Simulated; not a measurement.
**EuGe2: single-point calculation**

The run: single-point calculation of EuGe2 (P6/mmm, 6 atoms in the cell). Method and program: DFT PBE, scalar-relativistic, plane waves, PAW, spin-polarised.

The structure was built on a prototype by a generator; it need not be a known phase. It belongs to a series of runs on one base structure; here: ferromagnetic, doubled cell. Figures and captions count atoms from 1; the log counts them from 0 in places.

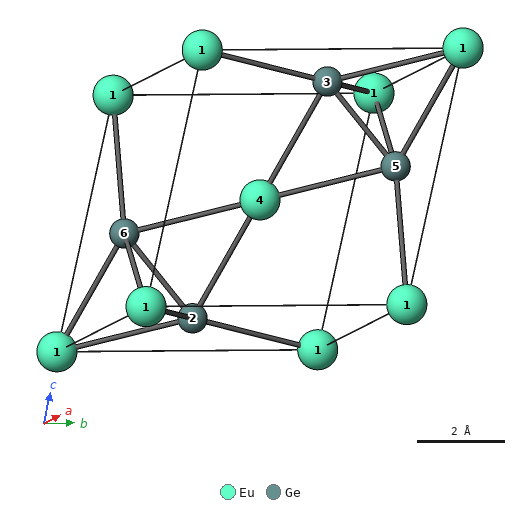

Fig. 1: The structure (ball-and-stick view of the reduced cell, seen at an oblique angle; atoms are numbered from 1 in the order of the input). An atom can appear more than once, as a periodic image.

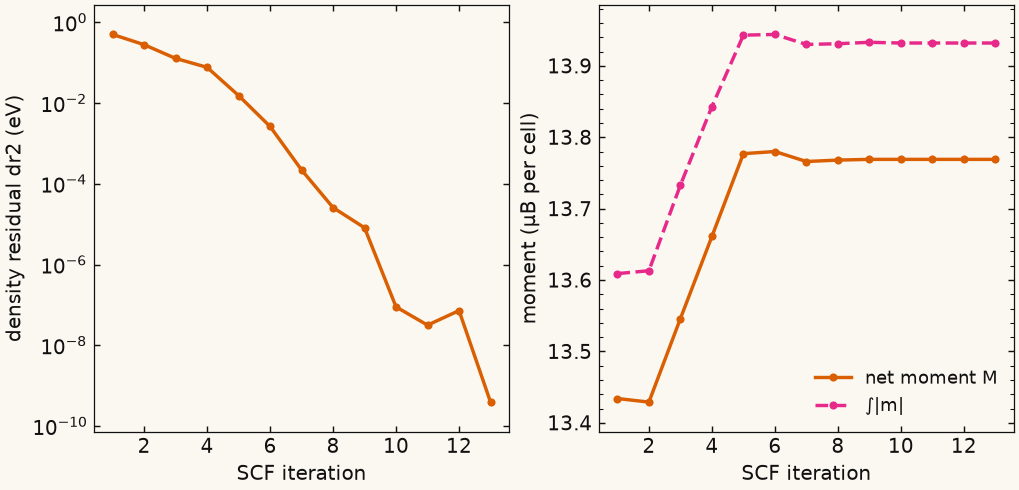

Fig. 2: Convergence of the self-consistent field: density residual dr2 and magnetic moment against the SCF iteration. The residual comes down, with one marked jump up, by a factor of about 2.5, at step 12. The net moment goes from 13.4 to 13.8 μB per cell.

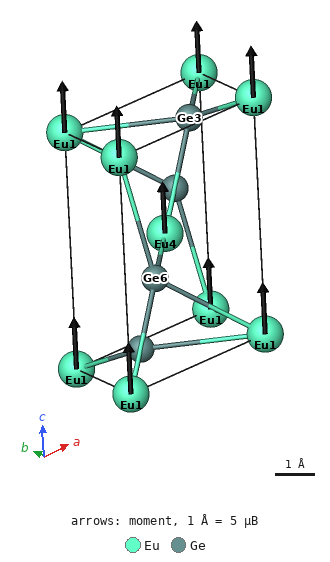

Fig. 3: Magnetic moments of the sites as black arrows (ball-and-stick view of the reduced cell, seen slightly off an axis; atoms are numbered from 1 in the order of the input); small moments hardly show. The run is collinear, so the axis drawn is arbitrary. Site moments: Eu1, Eu4 (6.73 μB). They are counted near the atoms and needn't add up to the moment of the cell.

The input that produced these results follows, with the program's output.

The input:
```yaml
crystal:
  lattice:
    - [4.4149050757, 0.0, 0.0]
    - [-2.2074525378, 3.8234199509, 4.2170468042]
    - [0.0, 0.0, 8.4340936084]
  atoms:
    - { symbol: Eu, position: [1.0, 1.0, 0.0], spin: 7.0 }
    - { symbol: Ge, position: [0.3333333333, 0.6666666667, 0.9166666667] }
    - { symbol: Ge, position: [0.6666666667, 0.3333333333, 0.0833333333] }
    - { symbol: Eu, position: [1.0, 1.0, 0.5], spin: 7.0 }
    - { symbol: Ge, position: [0.3333333333, 0.6666666667, 0.4166666667] }
    - { symbol: Ge, position: [0.6666666667, 0.3333333333, 0.5833333333] }
basis:
  ecutwfc: 420
  ecutrho_ratio: 4
kpoints:
  mp_grid: { grid: [10, 10, 10] }
hamiltonian:
  xc: pbe
scf:
  occupations: { method: gaussian, width: 0.05 }
output:
  forces: true
  stress: true
  eigenvalues: true
  populations: true
magnetization:
  spin_polarized: true
```

Launched with:
```bash
dft run input.yaml --threads 2 --pin off --max-ram 2662MiB --backend cpu --events-out ev --progress --plain --runs-dir out
```

Output:
```
Eu: projections on atomic orbitals take those of the free atom [Kr 4d10] 4f7 5s2 5p6 5d0 6s2, of charge +0.00 (hamiltonian.pseudopotentials.projection_atoms); the dataset's partial waves leave at most 1.0e-3 of an orbital's norm unspanned inside its sphere
Engine: dft, aarch64-unknown-linux-gnu
Pseudopotentials: kind: paw
Pseudopotential: Eu, paw, valence charge 17, recommended cutoff 420 eV (normal), Eu.paw
Pseudopotential: Ge, paw, valence charge 14, recommended cutoff 420 eV (normal), Ge.paw
Functional definition: PBE
  parameter kappa = 0.804
  parameter beta = 0.06672455060314922
  exchange = pbe_x(kappa = kappa, mu = beta*pi^2/3)
  correlation = pbe_c(beta = beta)
Crystal: 6 atoms, lattice volume = 142.368 Å³
Basis set: ecut = 420 eV, 2777 PW (Γ), exchange–correlation on 60×90×120 points (8 copies of the dense FFT grid, shifted against one another)
Bands: 63, of which v1, the nominal top of the filled ones, is band 45 counted from 1 (44 counted from 0)
Symmetry: 16 space group operations
Space group: P6/mmm (ITA 191), of the structure as read, at distance tolerance 5.2e-5 Å
Magnetic group: BNS 191.233 (UNI 1463), of the structure as read, at distance tolerance 5.2e-5 Å
k-points: 171 of 1000
Non-local potential: Eu, projectors of the file, l = 0: 3, l = 1: 2, l = 2: 2, l = 3: 3
Non-local potential: Ge, projectors of the file, l = 0: 2, l = 1: 2, l = 2: 3, l = 3: 1
PAW form: soft (Blöchl's): semilocal exchange-correlation on the pseudo side does not see the compensation charge
PAW one-centre angular grid: Eu, 590 points (default); XC on 64 Gauss nodes
PAW one-centre angular grid: Ge, 590 points (default); XC on 64 Gauss nodes
Initial density: superposition of atomic densities (chi_scale 0.1, normalization cell)
Starting moments: Σ|m| = 14 μB on 2 of 6 sites
Initial wavefunctions: pseudopotential atomic-orbital guess
Functional: x = pbe(κ = 0.804, μ = 0.2195149727645171), c = pbe(β = 0.06672455060314922)
iter 1 solved again at ethr=5.49e-4 eV; its pass at ethr=3.10e-3 eV (dr2=4.94e-1 eV) is discarded
SCF iter   1: F=—  HF=-34714.602954 eV  |F-HF|=—  |Δ(HF+E_count)|=         —  Δρ=2.82e-2 (↑2.82e-2 ↓1.73e-2)  dr2=5.02e-1  dr2_m=5.65e-1  M=13.434 μB ∫|m|=13.609 μB  β_m=0.30  ethr=5.49e-4  ⟨swp⟩=1.6  Hψ=101457  notcnv=0
Mixer restart at iter 1: flushing history
preconditioner: auto → Kerker (q_TF=auto, 2.528 Å⁻¹)  [metal: Δε(μ)=0.004 eV  Ē_g=18.576 eV  σ=0.050 eV  W_gap=0.04  n_scr=40 (ndim 8)  ℏωp=28.9 eV  f_vac=0.000  D(μ)=8.30/eV (n_scr^D=84)]
spin=Collinear: Kerker preconditioning applied to the charge; magnetization (m = ρ↑ − ρ↓) channel mixes plain (no charge-response kernel on spin).
SCF iter   2: F=—  HF=-34715.018573 eV  |F-HF|=—  |Δ(HF+E_count)|=   4.16e-1  Δρ=1.92e-2 (↑1.92e-2 ↓1.25e-2)  dr2=2.80e-1  dr2_m=2.61e-1  M=13.429 μB ∫|m|=13.613 μB  β_m=0.53  ethr=5.49e-4  ⟨swp⟩=2.8  Hψ=33169  notcnv=0
SCF iter   3: F=—  HF=-34715.644292 eV  |F-HF|=—  |Δ(HF+E_count)|=   6.26e-1  Δρ=1.12e-2 (↑1.12e-2 ↓3.47e-3)  dr2=1.28e-1  dr2_m=5.29e-2  M=13.546 μB ∫|m|=13.733 μB  β_m=0.65  ethr=3.11e-4  ⟨swp⟩=2.6  Hψ=40959  notcnv=0  defer=728
SCF iter   4: F=—  HF=-34715.937194 eV  |F-HF|=—  |Δ(HF+E_count)|=   2.93e-1  Δρ=5.55e-3 (↑5.55e-3 ↓1.78e-3)  dr2=7.69e-2  dr2_m=7.15e-3  M=13.661 μB ∫|m|=13.843 μB  β_m=0.82  ethr=1.42e-4  ⟨swp⟩=3.2  Hψ=47094  notcnv=0  defer=728
SCF iter   5: F=—  HF=-34716.034266 eV  |F-HF|=—  |Δ(HF+E_count)|=   9.71e-2  Δρ=2.08e-3 (↑2.08e-3 ↓9.05e-4)  dr2=1.54e-2  dr2_m=1.23e-3  M=13.777 μB ∫|m|=13.943 μB  β_m=0.78  ethr=8.55e-5  ⟨swp⟩=3.4  Hψ=49622  notcnv=0  defer=798
SCF iter   6: F=—  HF=-34716.032787 eV  |F-HF|=—  |Δ(HF+E_count)|=   1.48e-3  Δρ=6.40e-4 (↑5.78e-4 ↓6.40e-4)  dr2=2.64e-3  dr2_m=8.53e-5  M=13.780 μB ∫|m|=13.944 μB  β_m=0.78  ethr=1.71e-5  ⟨swp⟩=2.3  Hψ=42404  notcnv=0  defer=855
SCF iter   7: F=—  HF=-34716.032374 eV  |F-HF|=—  |Δ(HF+E_count)|=   4.13e-4  Δρ=2.04e-4 (↑1.83e-4 ↓2.04e-4)  dr2=2.21e-4  dr2_m=8.00e-6  M=13.766 μB ∫|m|=13.930 μB  β_m=0.89  ethr=2.93e-6  ⟨swp⟩=2.0  Hψ=40695  notcnv=0  defer=871
SCF iter   8: F=—  HF=-34716.032436 eV  |F-HF|=—  |Δ(HF+E_count)|=   6.19e-5  Δρ=5.48e-5 (↑5.35e-5 ↓5.48e-5)  dr2=2.58e-5  dr2_m=1.10e-7  M=13.768 μB ∫|m|=13.931 μB  β_m=0.94  ethr=2.45e-7  ⟨swp⟩=2.0  Hψ=29503  notcnv=0  defer=869
SCF iter   9: F=—  HF=-34716.031364 eV  |F-HF|=—  |Δ(HF+E_count)|=   1.07e-3  Δρ=7.23e-5 (↑7.23e-5 ↓1.62e-5)  dr2=8.16e-6  dr2_m=1.87e-6  M=13.769 μB ∫|m|=13.933 μB  β_m=0.97  ethr=2.87e-8  ⟨swp⟩=2.0  Hψ=36977  notcnv=0  defer=864
SCF iter  10: F=—  HF=-34716.031375 eV  |F-HF|=—  |Δ(HF+E_count)|=   1.06e-5  Δρ=5.41e-6 (↑5.41e-6 ↓3.67e-6)  dr2=8.94e-8  dr2_m=7.68e-9  M=13.769 μB ∫|m|=13.932 μB  β_m=0.99  ethr=9.07e-9  ⟨swp⟩=2.0  Hψ=37025  notcnv=0  defer=869
SCF iter  11: F=—  HF=-34716.031375 eV  |F-HF|=—  |Δ(HF+E_count)|=   1.31e-8  Δρ=3.79e-6 (↑3.79e-6 ↓1.46e-6)  dr2=3.16e-8  dr2_m=3.90e-9  M=13.769 μB ∫|m|=13.932 μB  β_m=0.99  ethr=9.93e-11  ⟨swp⟩=2.2  Hψ=37164  notcnv=0  defer=869
iter 12 met the thresholds in force, and the SCF goes on: an eigenvalue changes by 1.16 meV, over its tolerance of 0.50 meV (output.eigenvalues, Limitations)
SCF iter  12: F=-34716.031375 eV  HF=-34716.031375 eV  |F-HF|=7.52e-8  |Δ(HF+E_count)|=   9.17e-9  Δρ=6.89e-6 (↑6.89e-6 ↓5.66e-7)  dr2=7.24e-8  dr2_m=1.48e-8  M=13.769 μB ∫|m|=13.932 μB  β_m=1.00  ethr=3.51e-11  ⟨swp⟩=6.1  Hψ=89082  notcnv=0
SCF iter  13: F=-34716.031375 eV  HF=-34716.031375 eV  |F-HF|=2.55e-10  |Δ(HF+E_count)|=   5.84e-9  Δρ=3.36e-7 (↑3.36e-7 ↓1.48e-7)  dr2=3.92e-10  dr2_m=3.33e-11  M=13.769 μB ∫|m|=13.932 μB  ethr=3.51e-11  ⟨swp⟩=2.0  Hψ=57283  notcnv=0
SCF 1 converged in 13 iterations: F = -34716.031375 eV  dr2 = 3.92e-10
  greatest PAW one-centre occupation: 0.999 electrons in one spin orbital (limit 2), on the Eu atom at site 3 (counted from 0), in its partial waves of l = 0
the search or the solves at the SCF's close seem to have found levels that the self-consistency loop had missed (the run counts 1). By its estimate they hold under 1e-12 electrons; where the run keeps them, the occupations were computed again with them
SCF converged after 13 iterations
an eigenvalue changed by more than its tolerance at an iteration that met the thresholds in force, so the SCF went on 1 time: the last check found none over its tolerance
Magnetization: 13.7687 μB (51.8843 up, 38.1157 down)
Absolute magnetization: 13.9289 μB (∫|ρ↑−ρ↓|, with the PAW one-centre terms)
Spin contamination: 0.1214 ħ² per cell (⟨S²⟩ above its minimum at these occupations)
Per-site moments (μB) at R_I (Å): [(6.734109516598641, 1.364558471898135), (-0.01411714420299958, 1.0514404863923559), (-0.014117144202999705, 1.0514404863923559), (6.734109516598641, 1.364558471898135), (-0.014117144202999752, 1.0514404863923559), (-0.014117144202999657, 1.0514404863923559)]
Free energy (F): -34716.031375 eV
Harris-Foulkes:  -34716.031375 eV  (|F-HF|=2.55e-10)
Internal energy: -34716.026676 eV  (E = F + TS)
E sigma→0 (E₀):  -34716.029025 eV
Entropy (-TS):   -0.004699 eV (-0.783 meV/atom)
Fermi energy:    11.166861 eV
--- Per-component energies (eV) ---
  E_band       = -455.501218
  E_kinetic    = 1155.301833
  E_local      = -12864.118647  (includes V_loc(G=0)·N_el)
  E_nonlocal   = 2600.347324
  E_hartree    = 5499.294552
  E_xc         = -662.348870
  E_vxc        = -671.344835  (∫ρ·V_xc dr)
  E_paw        = -20841.691661  (= ΣΔE_a)
  E_vpaw       = -1674.277707  (= ΣTr[D̂ρ^β])
  E_aug_tail   = 0.001273  (compensation charges beyond the density's cutoff)
  E_ewald      = -9602.812481
  E_smearing   = -0.004699  (= −TS)
  E_closure    = -0.000000  (closes the sum)
  Σ components = -34716.031375   (vs F -34716.031375, Δ=0.00e0)
--- Forces (eV/Å), atoms counted from 1 ---
  atom   1  Eu     0.00000000     0.00000000     0.00000000
  atom   2  Ge    -0.00000000    -0.00195579     0.00000000
  atom   3  Ge     0.00000000     0.00195579     0.00000000
  atom   4  Eu     0.00000000     0.00000000    -0.00000000
  atom   5  Ge    -0.00000000    -0.00195579     0.00000000
  atom   6  Ge     0.00000000     0.00195579     0.00000000
  max |Σ_I F_I| component: 6.94e-18 eV/Å
--- Stress (GPa, compression-positive) ---
        0.199530       0.000000       0.000000
        0.000000       0.227130       0.000000
        0.000000       0.000000       0.018097
  P = ⅓ Tr σ = 0.1483 GPa (1.483 kbar)
--- Band table (eV; the first three rows and the last of 342) ---
  k-point 0 ↑: bands = ["-30.0867", "-30.0785", "-13.3846", "-13.3809", "-13.3221", "-13.3221", "-13.2774", "-13.2695", "-13.2606", "-13.2481", "-13.2479", "-13.2290", "-13.2287", "-13.2287", "-13.1845", "-13.1616", "-13.1614", "-13.1566", "-13.1536", "-13.1412", "-13.1285", "-13.1181", "-8.9469", "-8.8687", "-8.8301", "-8.7765", "-8.7693", "-8.7686", "-0.3064", "1.5517", "3.5179", "7.5812", "7.8859", "8.6721", "8.6730", "8.9224", "8.9720", "9.6269", "10.5277", "10.6773", "10.6786", "10.8024", "10.8042", "10.8043", "10.8079", "10.8117", "10.8168", "10.8390", "10.8788", "10.8872", "10.9510", "10.9925", "11.1267", "11.3085", "13.3574", "13.3586", "14.3661", "14.5043", "14.5046", "15.1817", "15.3877", "15.4718", "15.4725"]
  k-point 1 ↑: bands = ["-30.0865", "-30.0787", "-13.3835", "-13.3797", "-13.3247", "-13.3239", "-13.2775", "-13.2714", "-13.2603", "-13.2482", "-13.2478", "-13.2300", "-13.2258", "-13.2246", "-13.1835", "-13.1622", "-13.1613", "-13.1578", "-13.1538", "-13.1435", "-13.1275", "-13.1182", "-8.9448", "-8.8669", "-8.8338", "-8.7765", "-8.7724", "-8.7690", "-0.2637", "1.4942", "3.6048", "7.4945", "7.6158", "8.6385", "8.6647", "9.0772", "9.3031", "9.4600", "10.5033", "10.6812", "10.6872", "10.8033", "10.8054", "10.8082", "10.8087", "10.8107", "10.8183", "10.8408", "10.8792", "10.8901", "10.8970", "10.9577", "11.2565", "11.3472", "13.0731", "13.2032", "14.4546", "14.6944", "14.9269", "15.1336", "15.3025", "15.3642", "15.4625"]
  k-point 2 ↑: bands = ["-30.0859", "-30.0793", "-13.3804", "-13.3762", "-13.3316", "-13.3290", "-13.2779", "-13.2748", "-13.2593", "-13.2490", "-13.2469", "-13.2324", "-13.2181", "-13.2148", "-13.1811", "-13.1636", "-13.1616", "-13.1608", "-13.1544", "-13.1492", "-13.1256", "-13.1186", "-8.9386", "-8.8614", "-8.8443", "-8.7811", "-8.7765", "-8.7701", "-0.1397", "1.3385", "3.8468", "6.8946", "7.7157", "8.3872", "8.6323", "9.0947", "9.6672", "9.6892", "10.4455", "10.7014", "10.7098", "10.8044", "10.8058", "10.8105", "10.8112", "10.8189", "10.8254", "10.8421", "10.8482", "10.8821", "10.9010", "10.9876", "11.1723", "11.5470", "12.9305", "12.9525", "14.4229", "14.5266", "14.8652", "15.0485", "15.2554", "15.4837", "15.6152"]
  k-point 170 ↓: bands = ["-27.0518", "-27.0465", "-13.4124", "-13.4114", "-13.3435", "-13.3431", "-13.3021", "-13.3013", "-13.2645", "-13.2640", "-13.2286", "-13.2264", "-13.1936", "-13.1931", "-13.1579", "-13.1560", "-13.1553", "-13.1549", "-13.1517", "-13.1503", "-13.1286", "-13.1274", "-6.7338", "-6.6713", "-6.6126", "-6.5902", "-6.5491", "-6.5463", "1.5584", "1.6170", "3.3835", "3.4655", "6.8357", "7.5556", "8.7726", "9.8854", "10.1380", "11.6394", "12.2018", "12.3797", "12.4925", "14.0862", "14.4635", "14.8207", "15.2184", "15.2805", "15.3406", "15.4032", "15.4327", "15.4507", "15.4850", "15.4870", "15.5168", "15.5344", "15.5436", "15.6740", "15.6893", "15.7599", "15.8681", "15.9315", "16.3954", "16.8523", "17.1439"]
--- Löwdin populations: 6 sites ---
  site symbol       q [e]    m [muB]
     0     Eu     16.8761     6.9309
     1     Ge     14.0329    -0.0266
     2     Ge     14.0329    -0.0266
     3     Eu     16.8761     6.9309
     4     Ge     14.0329    -0.0266
     5     Ge     14.0329    -0.0266
  spilling = 0.001289 (of n_electrons = 90.000000)
```

File populations.tsv:
```
# site	symbol	l	j	q_up	q_dn
# orbitals = lowdin
# n_electrons = 90.000000
# spilling = 0.001289
# projection_atom_Eu: [Kr 4d10] 4f7 5s2 5p6 5d0 6s2
0	Eu	0_5S	-	0.974069	0.978305
0	Eu	0_6S	-	0.178247	0.161598
0	Eu	1_5P	-	2.990177	2.985355
0	Eu	2_5D	-	0.993735	0.818524
0	Eu	3_4F	-	6.767257	0.028827
1	Ge	0_4S	-	0.681745	0.692896
1	Ge	1_4P	-	1.323127	1.338719
1	Ge	2_3D	-	4.998304	4.998153
2	Ge	0_4S	-	0.681745	0.692896
2	Ge	1_4P	-	1.323127	1.338719
2	Ge	2_3D	-	4.998304	4.998153
3	Eu	0_5S	-	0.974069	0.978305
3	Eu	0_6S	-	0.178247	0.161598
3	Eu	1_5P	-	2.990177	2.985355
3	Eu	2_5D	-	0.993735	0.818524
3	Eu	3_4F	-	6.767257	0.028827
4	Ge	0_4S	-	0.681745	0.692896
4	Ge	1_4P	-	1.323127	1.338719
4	Ge	2_3D	-	4.998304	4.998153
5	Ge	0_4S	-	0.681745	0.692896
5	Ge	1_4P	-	1.323127	1.338719
5	Ge	2_3D	-	4.998304	4.998153
```

Key numbers:

```json
{"quantity": "outcome", "value": "converged"}
{"quantity": "space group (tolerance 0.01 Å)", "value": "P6/mmm (191)"}
{"quantity": "electrons treated", "value": "90"}
{"quantity": "free energy", "value": "−34716.0314 eV"}
{"quantity": "Fermi energy", "value": "11.167 eV"}
{"quantity": "gap on the k-point mesh", "value": "none (metallic)"}
{"quantity": "net moment of the cell", "value": "13.77 μB"}
{"quantity": "integrated absolute moment", "value": "13.93 μB"}
{"quantity": "pressure", "value": "0.15 GPa"}
{"quantity": "largest force (length of the vector)", "value": "0.002 eV/Å"}
{"quantity": "hardware", "value": "2 threads of Arm Neoverse V2, 24 GiB of memory available, shared host"}
{"quantity": "wall time", "value": "3.7 min (CPU time 7.2 min)"}
{"quantity": "peak memory", "value": "1.9 GiB"}
```
